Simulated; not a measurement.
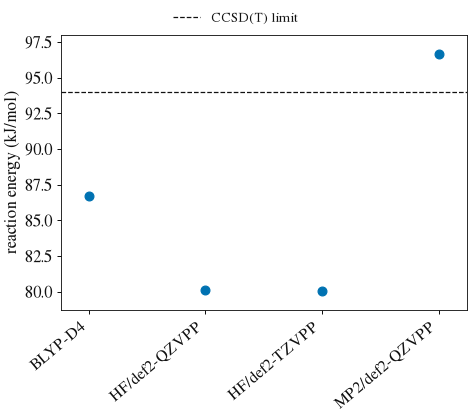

Electronic reaction energy of C₂H₇AlO ([CH3][Al]([CH3])[OH]) + ZnNH₃ ([NH2][ZnH]) → CH₅NZn (C[NH][ZnH]) + CH₅AlO ([CH3][AlH][OH]) (SMILES in brackets) at several levels (functionals in def2-TZVPP unless a basis is named), isolated molecules at PBE0-D4 triple-zeta geometries, minima by their frequencies, no zero-point or thermal terms. The line is frozen-core CCSD(T) at the basis limit (MP2 extrapolated from triple and quadruple zeta, plus CCSD(T) less MP2 in a smaller set). Choice of cores on heavy atoms: Zn/Cu 3s3p. The distance of MP2/def2-QZVPP to the limit includes basis error.

What range do the values span, the line included?

From 80.0 kJ/mol (HF/def2-TZVPP) to 96.6 kJ/mol (MP2/def2-QZVPP).

What do zero-point energy and temperature add?

Zero-point change 0.2 kJ/mol; at 298.15 K and 1 bar the CCSD(T) limit plus thermal terms gives an enthalpy of reaction of 92.1 and a free energy of 96.6 kJ/mol (harmonic PBE0-D4 modes, ideal gas).

Note: no scalar relativity up to krypton.
